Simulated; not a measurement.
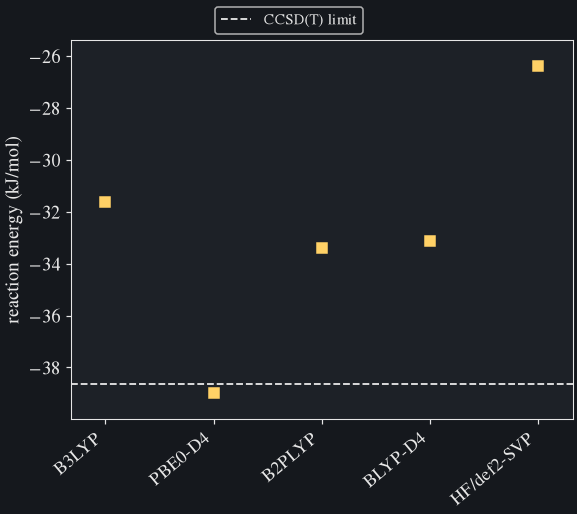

Electronic reaction energy of Si₂NH₆Br (N[SiH]([SiH3])Br) + HBr (Br) → Si₂H₄Br₂ ([SiH3][SiH](Br)Br) + NH₃ (N) (SMILES in brackets) at several levels (functionals in def2-TZVPP unless a basis is named), isolated molecules at PBE0-D4 triple-zeta geometries, minima by their frequencies, no zero-point or thermal terms. The line is frozen-core CCSD(T) at the basis limit (MP2 extrapolated from triple and quadruple zeta, plus CCSD(T) less MP2 in a smaller set). B2PLYP holds a correlation term that converges slowly with the basis, so part of the distance to the limit is basis error. No dispersion term is added to B3LYP and B2PLYP. The distance of HF/def2-SVP to the limit includes basis error. The limit lies 5.9 kJ/mol from CCSD(T)/def2-TZVPP, so the line itself is uncertain by a part of that.

> What do zero-point energy and temperature add?

Zero-point change 8.5 kJ/mol; at 298.15 K and 1 bar the CCSD(T) limit plus thermal terms gives an enthalpy of reaction of −29.6 and a free energy of −31.0 kJ/mol (harmonic PBE0-D4 modes, ideal gas).

> Give the values.

```
        level  kJ/mol  less CCSD(T) limit
        B3LYP   −31.6                 7.0
      PBE0-D4   −39.0                −0.3
       B2PLYP   −33.4                 5.2
      BLYP-D4   −33.1                 5.5
  HF/def2-SVP   −26.4                12.2
CCSD(T) limit   −38.6                 0.0
```

Known limits of this run: no scalar relativity up to krypton; outer-core shells are correlated without core-valence functions, which makes the correlated values less sure.
